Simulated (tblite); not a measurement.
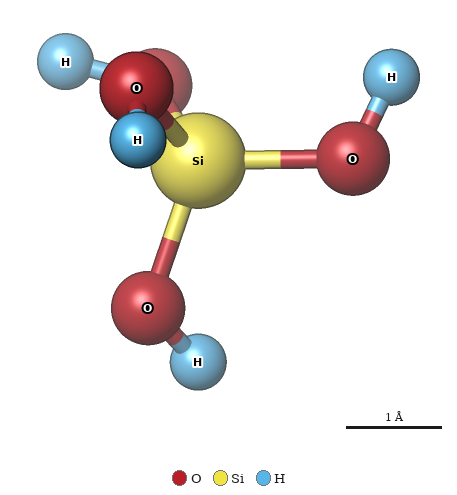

The structure as given in the input (ball-and-stick view, seen at a tilt).

## Run report: SiH4O4, geometry relaxation

- system: SiH4O4
- method: GFN2-xTB geometry optimisation, gas phase (tblite 0.8.0)

### Input
```
{"job": {"xc": "GFN2-xTB", "basis": "xTB", "kind": "relax"}, "charge": 0, "multiplicity": 1}
O     -0.922200     0.524600     1.236600
Si    -0.005400     0.004300    -0.011500
O      1.201200    -0.966700     0.576500
O      0.662000     1.293200    -0.775900
O     -0.927100    -0.852600    -1.042900
H     -1.551700    -0.140600     1.572600
H      1.918200    -0.474400     0.989800
H      0.049600     2.021400    -0.906900
H     -0.411100    -1.403200    -1.663400
```

The first line tells a small driver script what to run in tblite; the rest is the geometry in Å.

Machine: 1 CPU thread, shared host.

Run as:
```bash
OMP_NUM_THREADS=1 python <driver script> task.json out
```

### Output
```
step      E/eV     max force
  0    -550.19493    1.086
  1    -550.23976    0.586
  2    -550.25444    0.341
  3    -550.26717    0.299
  4    -550.27381    0.326
  5    -550.29296    0.376
  6    -550.29988    0.203
  7    -550.30118    0.068
  8    -550.30140    0.044
  9    -550.30153    0.042
 10    -550.30165    0.025
 11    -550.30165    0.025
 12    -550.30169    0.019
 13    -550.30176    0.018
 14    -550.30180    0.024
 15    -550.30199    0.052
 16    -550.30229    0.081
 17    -550.30271    0.088
 18    -550.30303    0.065
 19    -550.30323    0.040
 20    -550.30340    0.048
 21    -550.30356    0.041
 22    -550.30369    0.032
 23    -550.30376    0.019
 24    -550.30379    0.022
 25    -550.30384    0.023
 26    -550.30389    0.021
 27    -550.30393    0.016
 28    -550.30394    0.007
 29    -550.30394    0.005
 30    -550.30395    0.005
 31    -550.30395    0.007
 32    -550.30396    0.005
 33    -550.30396    0.003
```

### Trajectory as extended XYZ (Å, eV, eV/Å), 11 of the 12 frames kept, from step=0 to step=33
```
9
Properties=species:S:1:pos:R:3:forces:R:3 step=0 energy=-550.19493
O    -0.9222    0.5246    1.2366   -0.6610  -0.7190  -0.0790
Si   -0.0054    0.0043   -0.0115    0.5780  -0.1410   0.3180
O     1.2012   -0.9667    0.5765   -0.1550   0.8380  -0.3400
O     0.6620    1.2932   -0.7759   -0.4540  -0.0360   0.4020
O    -0.9271   -0.8526   -1.0429    0.7140  -0.6850  -0.4480
H    -1.5517   -0.1406    1.5726    0.5750   0.7370  -0.2250
H     1.9182   -0.4744    0.9898   -0.2470  -0.3550  -0.1470
H     0.0496    2.0214   -0.9069    0.3220  -0.1460  -0.0370
H    -0.4111   -1.4032   -1.6634   -0.6730   0.5070   0.5560
9
Properties=species:S:1:pos:R:3:forces:R:3 step=3 energy=-550.26717
O    -0.9350    0.5114    1.2143   -0.2630   0.1050   0.0040
Si    0.0028    0.0000   -0.0036   -0.0610   0.0560  -0.0460
O     1.1983   -0.9365    0.5547    0.2390  -0.1260  -0.1290
O     0.6464    1.2879   -0.7495    0.0850   0.1890   0.1260
O    -0.9035   -0.8649   -1.0320   -0.0450  -0.2490   0.0100
H    -1.5454   -0.1250    1.5744   -0.0450   0.0500   0.0730
H     1.9165   -0.4889    0.9883    0.1260  -0.0460   0.0650
H     0.0614    2.0218   -0.9111    0.0500   0.0640  -0.0460
H    -0.4279   -1.3999   -1.6607   -0.0860  -0.0430  -0.0560
9
Properties=species:S:1:pos:R:3:forces:R:3 step=6 energy=-550.29988
O    -0.9830    0.5248    1.1779   -0.0970  -0.0110   0.0780
Si   -0.0014    0.0004   -0.0010    0.0890  -0.0140   0.0090
O     1.2345   -0.9220    0.5042    0.0450  -0.0640   0.0240
O     0.6481    1.3122   -0.6947    0.1180   0.1100  -0.0450
O    -0.8922   -0.9105   -1.0010   -0.1000  -0.1360  -0.1130
H    -1.5582   -0.1094    1.5960   -0.0140   0.0300   0.0020
H     1.9383   -0.5136    0.9987    0.0090   0.0110  -0.0130
H     0.0801    2.0393   -0.9252   -0.0380   0.0500   0.0010
H    -0.4525   -1.4153   -1.6799   -0.0130   0.0230   0.0570
9
Properties=species:S:1:pos:R:3:forces:R:3 step=9 energy=-550.30153
O    -0.9864    0.5248    1.1779    0.0150  -0.0260  -0.0290
Si    0.0008    0.0003   -0.0021    0.0010   0.0040  -0.0200
O     1.2371   -0.9249    0.5038   -0.0100   0.0030   0.0050
O     0.6530    1.3176   -0.6946   -0.0050   0.0050   0.0090
O    -0.8964   -0.9153   -1.0015    0.0090   0.0100   0.0260
H    -1.5609   -0.1086    1.5974   -0.0170   0.0110  -0.0030
H     1.9399   -0.5136    0.9981    0.0010   0.0010  -0.0210
H     0.0791    2.0419   -0.9251    0.0050  -0.0010   0.0170
H    -0.4526   -1.4163   -1.6792    0.0010  -0.0080   0.0170
9
Properties=species:S:1:pos:R:3:forces:R:3 step=12 energy=-550.30169
O    -0.9856    0.5233    1.1770    0.0020  -0.0080  -0.0120
Si    0.0015    0.0005   -0.0032    0.0030   0.0000  -0.0030
O     1.2364   -0.9254    0.5046   -0.0060   0.0040  -0.0030
O     0.6536    1.3182   -0.6948   -0.0060  -0.0010   0.0100
O    -0.8968   -0.9151   -1.0009    0.0100   0.0010   0.0080
H    -1.5620   -0.1080    1.5972   -0.0090   0.0100  -0.0110
H     1.9400   -0.5131    0.9968    0.0050   0.0010  -0.0180
H     0.0788    2.0422   -0.9241    0.0040   0.0030   0.0140
H    -0.4523   -1.4166   -1.6778   -0.0040  -0.0100   0.0140
9
Properties=species:S:1:pos:R:3:forces:R:3 step=18 energy=-550.30303
O    -0.9906    0.5241    1.1655   -0.0200   0.0350   0.0510
Si    0.0055    0.0004   -0.0045   -0.0270   0.0010   0.0090
O     1.2370   -0.9296    0.5017    0.0090   0.0120  -0.0070
O     0.6574    1.3263   -0.6806    0.0000  -0.0160  -0.0180
O    -0.8944   -0.9202   -0.9940   -0.0150  -0.0010  -0.0400
H    -1.5879   -0.0948    1.5744    0.0050  -0.0090  -0.0190
H     1.9582   -0.5096    0.9597    0.0310   0.0000   0.0080
H     0.0830    2.0561   -0.8930    0.0100  -0.0110   0.0140
H    -0.4545   -1.4467   -1.6543    0.0080  -0.0100   0.0010
9
Properties=species:S:1:pos:R:3:forces:R:3 step=21 energy=-550.30356
O    -0.9934    0.5285    1.1673    0.0230  -0.0180  -0.0140
Si    0.0032    0.0004   -0.0033   -0.0090   0.0010   0.0060
O     1.2385   -0.9286    0.5002   -0.0110   0.0350   0.0010
O     0.6585    1.3260   -0.6788   -0.0210  -0.0350  -0.0070
O    -0.8957   -0.9209   -0.9961    0.0160   0.0290   0.0080
H    -1.5955   -0.0925    1.5659   -0.0040  -0.0020  -0.0030
H     1.9665   -0.5090    0.9493   -0.0100  -0.0080  -0.0110
H     0.0852    2.0592   -0.8822    0.0110  -0.0050   0.0090
H    -0.4537   -1.4571   -1.6475    0.0060   0.0030   0.0120
9
Properties=species:S:1:pos:R:3:forces:R:3 step=24 energy=-550.30379
O    -0.9940    0.5291    1.1671   -0.0010  -0.0110   0.0070
Si    0.0018    0.0004   -0.0024    0.0070   0.0000  -0.0030
O     1.2381   -0.9261    0.4993    0.0000  -0.0140   0.0050
O     0.6578    1.3239   -0.6782    0.0060   0.0030  -0.0210
O    -0.8952   -0.9196   -0.9967   -0.0090   0.0030  -0.0020
H    -1.6015   -0.0904    1.5594   -0.0090  -0.0030   0.0040
H     1.9716   -0.5086    0.9406   -0.0030   0.0080  -0.0020
H     0.0878    2.0613   -0.8736    0.0020   0.0070   0.0010
H    -0.4528   -1.4640   -1.6409    0.0080   0.0060   0.0100
9
Properties=species:S:1:pos:R:3:forces:R:3 step=27 energy=-550.30393
O    -0.9939    0.5270    1.1678   -0.0030   0.0070   0.0140
Si    0.0021    0.0006   -0.0024   -0.0030   0.0020  -0.0010
O     1.2377   -0.9266    0.4997    0.0010  -0.0110  -0.0010
O     0.6579    1.3226   -0.6816    0.0020   0.0050  -0.0050
O    -0.8961   -0.9177   -0.9969   -0.0060  -0.0080  -0.0040
H    -1.6070   -0.0896    1.5562    0.0010  -0.0040  -0.0030
H     1.9737   -0.5071    0.9346    0.0020   0.0050   0.0030
H     0.0900    2.0641   -0.8679    0.0030   0.0040  -0.0010
H    -0.4507   -1.4672   -1.6346    0.0030   0.0000  -0.0010
9
Properties=species:S:1:pos:R:3:forces:R:3 step=30 energy=-550.30395
O    -0.9935    0.5271    1.1692    0.0040  -0.0010   0.0000
Si    0.0017    0.0007   -0.0024   -0.0010   0.0000   0.0000
O     1.2376   -0.9269    0.4999   -0.0030   0.0020  -0.0010
O     0.6578    1.3221   -0.6829   -0.0020  -0.0010   0.0020
O    -0.8965   -0.9176   -0.9973    0.0020  -0.0020   0.0040
H    -1.6060   -0.0906    1.5570    0.0010  -0.0010  -0.0030
H     1.9727   -0.5069    0.9362   -0.0050   0.0000  -0.0020
H     0.0901    2.0638   -0.8693    0.0030   0.0030  -0.0010
H    -0.4502   -1.4657   -1.6356    0.0000   0.0000   0.0000
9
Properties=species:S:1:pos:R:3:forces:R:3 step=33 energy=-550.30396
O    -0.9928    0.5272    1.1700    0.0000  -0.0020  -0.0010
Si    0.0013    0.0008   -0.0024    0.0000   0.0000  -0.0010
O     1.2370   -0.9271    0.4997    0.0010   0.0030  -0.0010
O     0.6575    1.3221   -0.6830    0.0010   0.0000   0.0000
O    -0.8965   -0.9185   -0.9967   -0.0010  -0.0010   0.0010
H    -1.6062   -0.0908    1.5558   -0.0010   0.0000   0.0000
H     1.9720   -0.5064    0.9353   -0.0010  -0.0010   0.0010
H     0.0911    2.0649   -0.8688    0.0010   0.0000   0.0010
H    -0.4497   -1.4662   -1.6351   -0.0010   0.0010   0.0010
```

### Results in brief

```json
{"quantity": "outcome", "value": "converged"}
{"quantity": "total energy", "value": "−550.3040 eV"}
{"quantity": "peak memory", "value": "0.16 GiB"}
```

Timing: the GFN2-xTB geometry optimisation behind this (9 atoms in its input) took 0.18 s of wall time on one thread of Arm Neoverse V1. The machine was shared, so the time is rough.
